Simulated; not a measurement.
## Band-structure calculation, with input and output: KAl3O

- system: KAl3O (Cmmm, 5 atoms in the cell)
- method: DFT PBE, scalar-relativistic, plane waves, PAW, no spin polarisation

The structure was made by a generator, so it may or may not be a known phase. Figures and captions count atoms from 1; the log counts them from 0 in places.

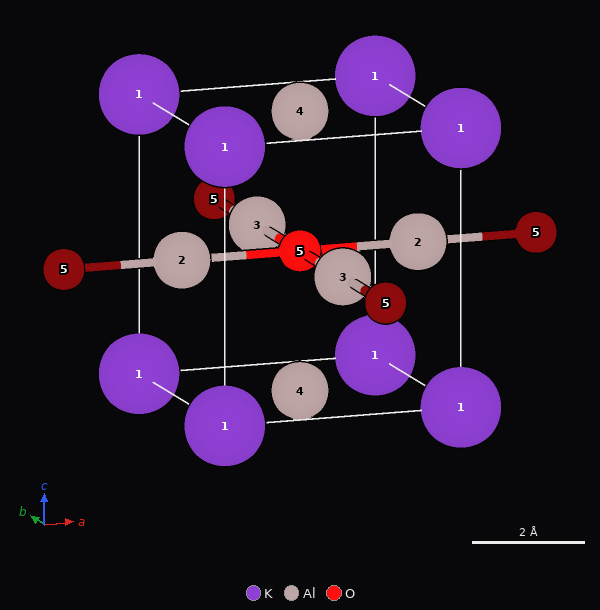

Fig. 1: The structure as given in the input (ball-and-stick view of the cell of the calculation, seen slightly off an axis; neighbours outside the cell are drawn fainter; atoms are numbered from 1 in the order of the input). An atom can appear more than once, as a periodic image.

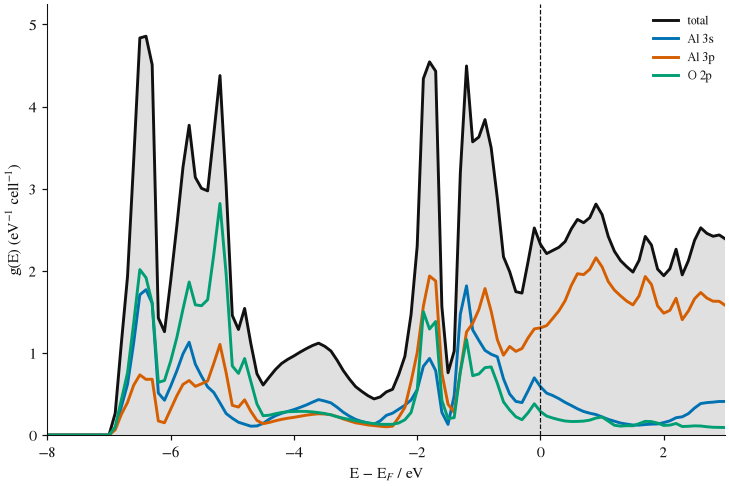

Fig. 2: Density of states (projected on Löwdin-orthogonalised atomic shells), with energies from the Fermi level. There are states at the Fermi level: a metal at this level of theory.

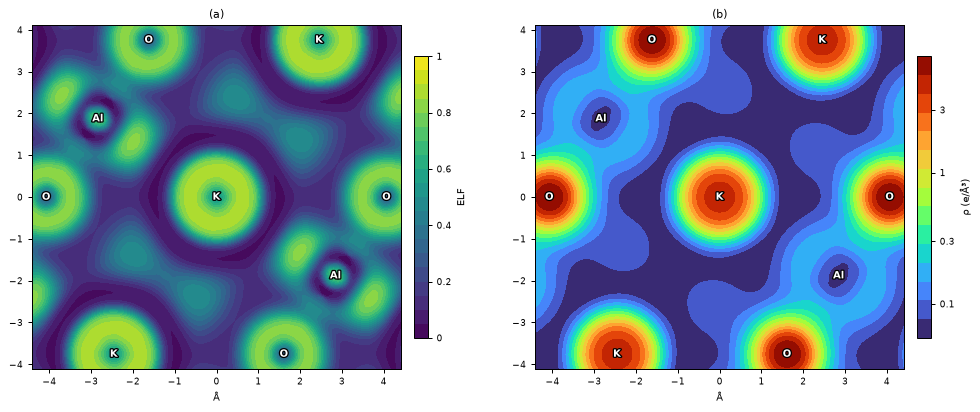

Fig. 3: (a) ELF; (b) valence electron density on the (111) plane of the conventional cell. Atoms in the plane: K, Al and O. Al–O (2.24 Å): ρ at the midpoint is about 0.3 e/Å³; the ELF is about 0.50 at the midpoint. Away from the nuclei the density in this plane falls to 0.06 e/Å³ at its lowest. The strong features right at K lie inside the PAW spheres (semicore, d or f shells) and say nothing about bonding. The fields are those of the smooth PAW valence density.

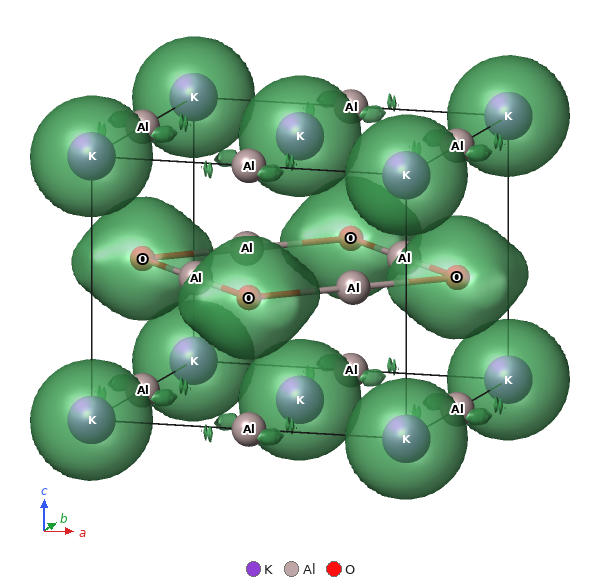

Fig. 4: Isosurface of the valence electron density at 0.2 e/Å³ (green), seen slightly off an axis. Sticks mark near contacts. The outline is the cell set on symmetry axes. At this value the density breaks into separate islands; it holds about 60 % of the electrons treated as valence (semicore included). It is pinched off along the K–Al (3.16 Å) contacts. On the grid the lowest density along these lines, outside the cores, is 0.23 e/Å³ (Al–O, 2.24 Å) and 0.09 e/Å³ (K–Al, 3.16 Å).

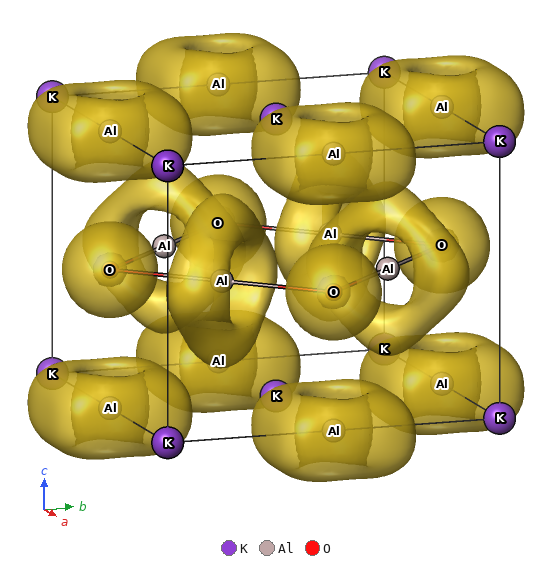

Fig. 5: Isosurface of the ELF at 0.65 (yellow), seen slightly off an axis. Only the valence region is drawn (cores and ρ < 0.01 e/Å³ removed). Sticks mark near contacts. The outline is the cell set on symmetry axes. Profiles from the grid: Al–O (2.24 Å): the ELF is about 0.50 at the midpoint. K–Al (3.16 Å): the ELF peaks at about 0.85 in the valence shell of Al, 1.0 Å from its nucleus, and drops to about 0.05 between the two atoms (no shared electron pair).

The input and output of the run follow.

The input:
```yaml
crystal:
  lattice:
    - [3.1612199782, -3.1855316939, 0.0]
    - [3.1612199782, 3.1855316939, 0.0]
    - [0.0, 0.0, 5.1300156758]
  atoms:
    - { symbol: K, position: [0.0, 0.0, 0.0] }
    - { symbol: Al, position: [0.0, 0.5, 0.5] }
    - { symbol: Al, position: [0.5, 0.0, 0.5] }
    - { symbol: Al, position: [0.5, 0.5, 0.0] }
    - { symbol: O, position: [0.5, 0.5, 0.5] }
basis:
  ecutwfc: 420
kpoints:
  mp_grid: { grid: [8, 8, 8] }
  band_path:
    path:
      - [[0.0, 0.0, 0.0], [-0.5, 0.5, 0.0], [-0.4961986, 0.5038014, 0.0]]
      - [[0.4961986, 0.4961986, 0.0], [0.0, 0.0, 0.0], [0.0, 0.0, 0.5], [0.4961986, 0.4961986, 0.5]]
      - [[-0.4961986, 0.5038014, 0.5], [-0.5, 0.5, 0.5], [-0.5, 0.5, 0.0]]
      - [[0.0, 0.0, 0.0], [0.0, 0.5, 0.0], [0.0, 0.5, 0.5], [0.0, 0.0, 0.5], [-0.5, 0.5, 0.5]]
    npoints: 14
hamiltonian:
  xc: pbe
scf:
  occupations: { method: gaussian, width: 0.1 }
  n_extra_bands: 12
output:
  forces: true
  stress: true
  eigenvalues: true
  populations: true
  dos: { projected: true, de: 0.02, nscf_kmesh: { grid: [10, 10, 10] } }
  bader: true
  write_density: true
  write_potential: true
  elf: true
  volumetric_format: npy
```

Command:
```bash
dft run input.yaml --threads 1 --pin off --max-ram 2560MiB --backend cpu --events-out ev --progress --plain --runs-dir out
```

The program's output:
```
scf.n_extra_bands = 12 over 12 filled bands (N_el = 24.0): the run solves 24 bands
Engine: dft, x86_64-unknown-linux-gnu
Pseudopotentials: kind: paw
Pseudopotential: K, paw, valence charge 9, recommended cutoff 420 eV (normal), K.paw
Pseudopotential: Al, paw, valence charge 3, recommended cutoff 420 eV (normal), Al.paw
Pseudopotential: O, paw, valence charge 6, recommended cutoff 420 eV (normal), O.paw
Functional definition: PBE
  parameter kappa = 0.804
  parameter beta = 0.06672455060314922
  exchange = pbe_x(kappa = kappa, mu = beta*pi^2/3)
  correlation = pbe_c(beta = beta)
Crystal: 5 atoms, lattice volume = 103.320 Å³
Basis set: ecut = 420 eV, 2033 PW (Γ), exchange–correlation on 60×60×72 points (8 copies of the dense FFT grid, shifted against one another)
Bands: 24, of which v1, the nominal top of the filled ones, is band 12 counted from 1 (11 counted from 0)
Symmetry: 8 space group operations
Space group: Cmmm (ITA 65), of the structure as read, at distance tolerance 4.7e-5 Å
k-points: 105 of 512
Non-local potential: K, projectors of the file, l = 0: 3, l = 1: 2, l = 2: 2
Non-local potential: Al, projectors of the file, l = 0: 2, l = 1: 2, l = 2: 1
Non-local potential: O, projectors of the file, l = 0: 2, l = 1: 2, l = 2: 1
PAW form: soft (Blöchl's): semilocal exchange-correlation on the pseudo side does not see the compensation charge
PAW one-centre angular grid: K, 110 points (default); XC on 64 Gauss nodes
PAW one-centre angular grid: Al, 110 points (default); XC on 64 Gauss nodes
PAW one-centre angular grid: O, 110 points (default); XC on 64 Gauss nodes
Initial density: superposition of atomic densities (neutral atoms: chi_scale 0, normalization atom), corrected by the library's trained network
Initial wavefunctions: pseudopotential atomic-orbital guess
Functional: x = pbe(κ = 0.804, μ = 0.2195149727645171), c = pbe(β = 0.06672455060314922)
SCF iter   1: F=—  HF=-3714.945548 eV  |F-HF|=—  |Δ(HF+E_count)|=         —  Δρ=3.44e-3  dr2=2.54e-2  ethr=1.77e-3  ⟨swp⟩=6.4  Hψ=14853  notcnv=0  defer=172
preconditioner: auto → Kerker (q_TF=auto, 2.139 Å⁻¹)  [metal: Δε(μ)=0.029 eV  Ē_g=11.389 eV  σ=0.100 eV  W_gap=0.16  n_scr=18 (ndim 8)  ℏωp=16.3 eV  f_vac=0.000  D(μ)=2.18/eV (n_scr^D=14)]
SCF iter   2: F=—  HF=-3714.942588 eV  |F-HF|=—  |Δ(HF+E_count)|=   2.96e-3  Δρ=2.17e-3  dr2=1.38e-2  ethr=1.06e-4  ⟨swp⟩=1.0  Hψ=3360  notcnv=0  defer=209
SCF iter   3: F=—  HF=-3714.939412 eV  |F-HF|=—  |Δ(HF+E_count)|=   3.18e-3  Δρ=4.40e-4  dr2=4.55e-4  ethr=5.75e-5  ⟨swp⟩=2.5  Hψ=2511  notcnv=0  defer=209
SCF iter   4: F=—  HF=-3714.939298 eV  |F-HF|=—  |Δ(HF+E_count)|=   1.14e-4  Δρ=1.44e-4  dr2=6.94e-5  ethr=1.89e-6  ⟨swp⟩=2.3  Hψ=2513  notcnv=0  defer=209
SCF iter   5: F=—  HF=-3714.939338 eV  |F-HF|=—  |Δ(HF+E_count)|=   4.01e-5  Δρ=4.03e-5  dr2=3.67e-6  ethr=2.89e-7  ⟨swp⟩=2.1  Hψ=2448  notcnv=0  defer=209
SCF iter   6: F=—  HF=-3714.939337 eV  |F-HF|=—  |Δ(HF+E_count)|=   9.71e-7  Δρ=1.02e-5  dr2=1.34e-7  ethr=1.53e-8  ⟨swp⟩=2.2  Hψ=2564  notcnv=0  defer=209
SCF iter   7: F=-3714.939337 eV  HF=-3714.939337 eV  |F-HF|=4.57e-9  |Δ(HF+E_count)|=   4.28e-9  Δρ=2.29e-6  dr2=1.03e-8  ethr=4.17e-10  ⟨swp⟩=12.2  Hψ=16160  notcnv=0
SCF 1 converged in 7 iterations: F = -3714.939337 eV  dr2 = 1.03e-8
  greatest PAW one-centre occupation: 0.988 electrons in one spin orbital (limit 2), on the K atom at site 0 (counted from 0), in its partial waves of l = 0
NSCF: frozen V_eff on 158 k-points
NSCF: frozen V_eff on 186 k-points
SCF converged after 7 iterations
Free energy (F): -3714.939337 eV
Harris-Foulkes:  -3714.939337 eV  (|F-HF|=4.57e-9)
Internal energy: -3714.928603 eV  (E = F + TS)
E sigma→0 (E₀):  -3714.933970 eV
Entropy (-TS):   -0.010735 eV (-2.147 meV/atom)
Fermi energy:    5.570169 eV
--- Per-component energies (eV) ---
  E_band       = -94.602914
  E_kinetic    = 488.452918
  E_local      = -1070.399291  (includes V_loc(G=0)·N_el)
  E_nonlocal   = 93.810278
  E_hartree    = 403.786818
  E_xc         = -323.534829
  E_vxc        = -339.760143  (∫ρ·V_xc dr)
  E_paw        = -2340.425895  (= ΣΔE_a)
  E_vpaw       = -74.281616  (= ΣTr[D̂ρ^β])
  E_aug_tail   = 0.002332  (compensation charges beyond the density's cutoff)
  E_ewald      = -966.620934
  E_smearing   = -0.010735  (= −TS)
  E_closure    = -0.000000  (closes the sum)
  Σ components = -3714.939337   (vs F -3714.939337, Δ=0.00e0)
--- Forces (eV/Å), atoms counted from 1 ---
  atom   1  K      0.00000000     0.00000000     0.00000000
  atom   2  Al     0.00000000     0.00000000     0.00000000
  atom   3  Al     0.00000000    -0.00000000     0.00000000
  atom   4  Al     0.00000000     0.00000000     0.00000000
  atom   5  O      0.00000000     0.00000000     0.00000000
  max |Σ_I F_I| component: 6.51e-30 eV/Å
--- Stress (GPa, compression-positive) ---
        0.018603       0.000000       0.000000
        0.000000      -0.016622       0.000000
        0.000000       0.000000      -0.003474
  P = ⅓ Tr σ = -0.0005 GPa (-0.005 kbar)
--- Band table (eV; the first three rows and the last of 105) ---
  k-point 0: bands = ["-24.4607", "-12.9465", "-8.0867", "-8.0710", "-8.0599", "-0.6310", "0.3504", "0.3692", "0.6657", "2.8390", "4.1531", "6.6601", "7.4394", "7.4968", "9.2719", "9.3878", "9.4916", "9.7510", "9.7627", "10.2001", "10.5021", "11.6797", "12.2840", "13.1591"]
  k-point 1: bands = ["-24.4606", "-12.9453", "-8.0924", "-8.0704", "-8.0593", "-0.6710", "0.3535", "0.3721", "0.6359", "3.0155", "4.2254", "6.6401", "7.4217", "7.4772", "8.4864", "8.7539", "8.8167", "10.5706", "10.5848", "10.6177", "11.1090", "11.7254", "12.4778", "12.5805"]
  k-point 2: bands = ["-24.4603", "-12.9422", "-8.1063", "-8.0689", "-8.0578", "-0.7817", "0.3612", "0.3791", "0.6321", "3.3535", "4.4317", "6.7403", "7.3837", "7.4324", "7.5262", "8.1658", "8.2354", "10.7638", "10.9745", "11.7294", "11.7667", "12.2370", "12.4196", "13.0921"]
  k-point 104: bands = ["-24.4524", "-12.8524", "-8.1608", "-8.1515", "-8.0932", "-0.8736", "-0.8297", "-0.1178", "3.7650", "4.3968", "4.4413", "4.4516", "5.3159", "5.3713", "6.7716", "8.4742", "11.8664", "11.9882", "12.0222", "12.3609", "12.9608", "12.9890", "13.3485", "13.5554"]
--- Löwdin populations: 5 sites ---
  site symbol       q [e]
     0      K      8.2932
     1     Al      2.8096
     2     Al      2.8096
     3     Al      3.0838
     4      O      6.7483
  spilling = 0.010647 (of n_electrons = 24.000000)
--- Bader charges: 5 sites ---
  site symbol  charge [e]  shift [e]
     0      K      0.5709     0.0000
     1     Al      0.5339     0.0001
     2     Al      0.5339     0.0001
     3     Al      0.1378     0.0023
     4      O     -1.7765     0.0022
  estimated error of the sums over rays = 6.1e-4 e
```

File bader_charges.tsv:
```
# site	symbol	x_ang	y_ang	z_ang	partial_charge_e	electrons	volume_ang3	relative_density_drop	shared_charge_e	partial_wave_shift_e
# quadrature_error_electrons = 6.1e-4
0	K	0.0000	0.0000	0.0000	0.57088	18.42912	18.07	-	0.57088	0.00000
1	Al	1.5806	1.5928	2.5650	0.53391	12.46609	21.85	-	0.53391	0.00008
2	Al	1.5806	-1.5928	2.5650	0.53391	12.46609	21.85	-	0.53391	0.00008
3	Al	3.1612	0.0000	0.0000	0.13783	12.86217	25.32	-	0.13783	0.00234
4	O	3.1612	0.0000	2.5650	-1.77653	9.77653	16.23	-	-1.77653	0.00218
```

File populations.tsv:
```
# site	symbol	l	j	q
# orbitals = lowdin
# n_electrons = 24.000000
# spilling = 0.010647
0	K	0_3S	-	1.968008
0	K	0_4S	-	0.374876
0	K	1_3P	-	5.950266
1	Al	0_3S	-	1.267486
1	Al	1_3P	-	1.542120
2	Al	0_3S	-	1.267486
2	Al	1_3P	-	1.542120
3	Al	0_3S	-	1.477859
3	Al	1_3P	-	1.605912
4	O	0_2S	-	1.837801
4	O	1_2P	-	4.910530
```

Results in brief:

```tsv
quantity	value
outcome	converged
space group (tolerance 0.01 Å)	Cmmm (65)
electrons treated	24
free energy	−3714.9393 eV
Fermi energy	5.570 eV
gap on the k-point mesh	none (metallic)
pressure	0.00 GPa
largest force (length of the vector)	under 0.001 eV/Å
hardware	1 thread of Intel Xeon @ 2.50GHz (Skylake/Cascade Lake), 189 GiB of memory available, shared host
wall time	3 min
peak memory	0.57 GiB
```
